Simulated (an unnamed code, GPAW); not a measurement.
# A Sn chain with a Cu atom bridging one bond: relaxation, then transmission at several levels, part 4 of 4

Aim: the conductance of a Sn chain with a Cu atom bridging one bond after relaxation, and whether geometry, basis or functional moves it most.

GPAW 26.7.0 and the unnamed code; unnamed-code plane waves; relaxation of the junction with the lead ends held; PAW set soft_1 (the session's first sound run).

So far, transmission at the Fermi level (one spin): step 3 (plane waves, PBE) 2.57; step 5 (GPAW, szp: basis = "szp(dzp)", PBE, GPAW) 2.52; step 6 (GPAW, sz: basis = "sz(dzp)", PBE, GPAW) 2.44; step 7 (revPBE in the dzp basis: xc = "revPBE") 2.50; step 8 (the structure as built: geometry = "as built", PBE, GPAW) 2.78.

**10. The levels side by side (continued)**

Table of transmission, zone mean, sum over the listed spins by energy, zero at the Fermi level:

```
energy (eV)  pw-pbe     dzp     szp      sz  dzp-revPBE  asbuilt
    -2.0000   0.197   0.199   0.244  0.0806       0.211    0.873
    -1.9000   0.331   0.435   0.777   0.251       0.466    0.982
    -1.8750   0.424   0.883   0.164   0.276       0.907    0.952
    -1.8500   0.686  9.6e-4  0.0376   0.299      2.2e-4    0.912
    -1.7500   0.176   0.232   0.244   0.383       0.232    0.618
    -1.5000   0.445   0.480   0.501   0.609       0.483    0.493
    -1.2500   0.750   0.787   0.793   0.876       0.788    0.902
    -1.0000   0.999   0.998   0.998   0.986       0.998    0.961
    -0.7500    1.09    1.04    1.02    1.28        1.04     1.96
    -0.5000    2.02    2.00    2.00    2.02        1.99     2.43
    -0.2500    2.23    2.22    2.23    2.21        2.22     2.66
     0.0000    2.57    2.51    2.52    2.44        2.50     2.78
     0.2500    2.83    2.78    2.77    2.67        2.77     2.82
     0.5000    2.89    2.87    2.87    2.80        2.87     2.85
     0.7000    2.88    2.89    2.89    2.85        2.89     2.89
     0.7500    2.88    2.89    2.89    2.86        2.89     2.89
     1.0000    2.81    2.84    2.86    2.88        2.84     2.92
     1.2500    2.64    2.70    2.73    2.83        2.70     2.93
     1.5000   0.988    2.51    2.52    2.68        2.50     2.89
     1.6000    2.24    2.47    2.45    2.59        2.46     2.86
     1.7500    2.18    1.92    2.37    2.46        2.19     2.73
     2.0000    1.99    1.97    2.22    2.27        1.97     2.16
```

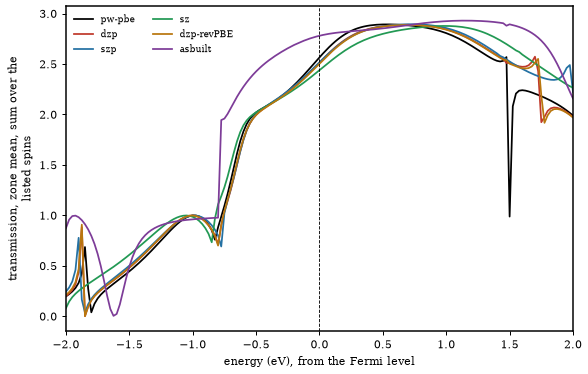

Transmission, zone mean, sum over the listed spins against energy.

**11. A varied run**

One more run, with changed settings.

This step: GPAW LCAO, PAW setups; Landauer transmission from Green's functions with principal layers (ASE), zero bias (GPAW 26.7.0).

The input, run.py:

```python
import json
import numpy as np
from ase import Atoms
from ase.transport.calculators import TransportCalculator
from gpaw import GPAW, FermiDirac
from gpaw.lcao.tools import get_lcao_hamiltonian
from scipy.linalg import eigh

# The junction with lead layers at both ends, along the third cell vector
device = Atoms(
    ['Sn', 'Sn', 'Sn', 'Sn', 'Sn', 'Sn', 'Cu', 'Sn', 'Sn', 'Sn', 'Sn', 'Sn', 'Sn'],
    positions=[
        [4.50000, 4.50000, 1.37500],
        [4.50000, 4.50000, 4.12500],
        [4.50000, 4.50000, 6.87500],
        [4.50000, 4.50000, 9.62500],
        [5.27136, 4.38641, 12.37739],
        [4.09175, 4.63463, 15.06601],
        [6.11785, 4.31602, 16.57638],
        [4.06082, 4.43840, 18.07070],
        [5.20005, 4.43667, 20.80506],
        [4.50000, 4.50000, 23.57500],
        [4.50000, 4.50000, 26.32500],
        [4.50000, 4.50000, 29.07500],
        [4.50000, 4.50000, 31.82500]],
    cell=[[9.0, 0.0, 0.0], [0.0, 9.0, 0.0], [0.0, 0.0, 33.2]],
    pbc=True)

# One principal layer of the lead: the first 3 atoms of the device
lead = Atoms(
    ['Sn', 'Sn', 'Sn'],
    positions=[
        [4.50000, 4.50000, 1.37500],
        [4.50000, 4.50000, 4.12500],
        [4.50000, 4.50000, 6.87500]],
    cell=[[9.0, 0.0, 0.0], [0.0, 9.0, 0.0], [0.0, 0.0, 8.25]],
    pbc=True)

settings = dict(mode='lcao', basis='dzp', xc='PBE', h=0.2,
                occupations=FermiDirac(1.0), maxiter=60,
                mixer=dict(beta=0.1, nmaxold=8, weight=100.0),
                convergence=dict(density=0.0001))
energies = np.arange(-2, 2 + 1e-9, 0.025)
eta = 0.0001
n1, n2 = 1, 1
# k and -k transmit alike, so half of the mesh across the current serves
mesh = [(i, j) for i in range(n1) for j in range(n2) if (i, j) <= (-i % n1, -j % n2)]
weights = np.array([1 if (i, j) == (-i % n1, -j % n2) else 2 for i, j in mesh]) / (n1 * n2)

# [... helper functions left out ...]
fermi_lead = ground_state(lead, (1, 1, 14), 'lead.txt')
fermi_device = ground_state(device, (1, 1, 3), 'device.txt')
# [... loop over the mesh left out, but for ...]
        # Shift the lead onto the potential of the device's first layer
        shift = ((H[:, 0, 0] - H0[:, 0, 0]) / S0[0, 0]).real.mean()
# [...]
kT = 8.617333e-5 * 300
bias = [0.1, 0.2, 0.5, 1.0, 1.5, 2.0]
# [... integrals and printing left out ...]
```

Started as:

```sh
$ OMP_NUM_THREADS=1 OPENBLAS_NUM_THREADS=1 python run.py
```

What it wrote:

```text
basis functions: device 291, principal layer 69
Fermi level: lead -2.8317 eV, device -2.7419 eV; lead shifted by 0.0003 eV
largest coupling past the next layer 3.83e-07 eV, largest misfit of the first layer 0.004 eV
  E-E_F (eV)   T (one spin)  [channel counts left out]
    -2.000    1.8360e-01
    -1.975    2.2502e-01
    -1.950    2.5896e-01
    -1.925    2.8797e-01
    -1.900    3.1368e-01
    -1.875    3.3717e-01
    -1.850    3.5917e-01
    -1.825    3.8018e-01
    -1.800    4.0058e-01
    -1.775    4.2064e-01
    -1.750    4.4056e-01
    -1.725    4.6052e-01
    -1.700    4.8065e-01
    -1.675    5.0104e-01
    -1.650    5.2179e-01
    -1.625    5.4296e-01
[...]
1.825    2.0700e+00
     1.850    2.0807e+00
     1.875    2.0823e+00
     1.900    2.0776e+00
     1.925    2.0686e+00
     1.950    2.0560e+00
     1.975    2.0404e+00
     2.000    2.0223e+00
conductance at 300 K: 2.469 G0 a cell; thermopower -4.844 uV/K
current from the zero-bias T(E) at 0.1 V: 19.129 uA
current from the zero-bias T(E) at 0.2 V: 38.251 uA
current from the zero-bias T(E) at 0.5 V: 95.517 uA
current from the zero-bias T(E) at 1.0 V: 190.43 uA
current from the zero-bias T(E) at 1.5 V: 276.63 uA
current from the zero-bias T(E) at 2.0 V: 350.65 uA
```

The run finished. A setting was moved off its sound value on purpose, so it serves as a test and not as the result.

The fault put into the input: a smearing of electronvolts (width = 1.0).

The two runs compared:

```
                                           quantity   this run  sound run  difference
                                   conductance (G₀)     2.4690     2.5145     -0.0455
                                 thermopower (μV/K)    -4.8444    -3.6344       -1.21
largest coupling past the next principal layer (eV)   3.828e-7   3.838e-7    -9.8e-10
   largest misfit of the first principal layer (eV)  0.0035749   0.031293     -0.0277
                    shift that aligns the lead (eV)   3.275e-4   0.016563     -0.0162
         transmission at the Fermi level (one spin)     2.4694     2.5149     -0.0455
```

One result that differs is the thermopower, -4.84 μV/K against -3.63 μV/K.

**12. Outcome**

* conductance: 2.51 G₀
* transmission at the Fermi level, mean of the spins: 2.51
* thermopower: -3.63 μV/K

What this shows: In the dzp basis the junction conducts 2.51 G₀ at 300 K, with T = 2.51 a spin at the Fermi level; the sz basis reaches that conductance within 10 %. Relaxation moved atoms by up to 0.78 Å and took the conductance from 2.78 to 2.51 G₀, as a ratio a larger change than the step from dzp to the minimal basis. Plane waves (PBE) give T = 2.57 there. At the Fermi level the three most open eigenchannels pass 1.00, 0.99 and 0.53. Measured against the first run (pw-pbe), the nearest curve is that of dzp-revPBE (r.m.s. 0.16) and the farthest that of asbuilt (0.38). Wall time: 104 s (pw-pbe), on a shared host; the plane-wave run used 4 threads. The leads kept an estimated spacing and the cell its length, so the junction may be under some tension or compression. The run had no spin polarisation, so a magnetic state, which chains and small molecules with open shells often have, wasn't tested. Spin-orbit coupling is left out, which matters for the heavy atoms here. An evenly spaced straight chain is an idealisation: free chains tend to dimerise, zigzag or, where a band edge lies near the Fermi level, turn magnetic. The currents use the zero-bias T(E) throughout, which holds only while the bias is small against the distance to the nearest feature.

[Logs are printed without paths, hosts, clocks, repeated set-up lines and the standing remarks that a program may print on its own settings, such as how far it seeks lower states.]

[Hosts, paths, dates, database ids (printed as entryN), source tags and the programs' standing remarks are cut or masked in the printed files.]
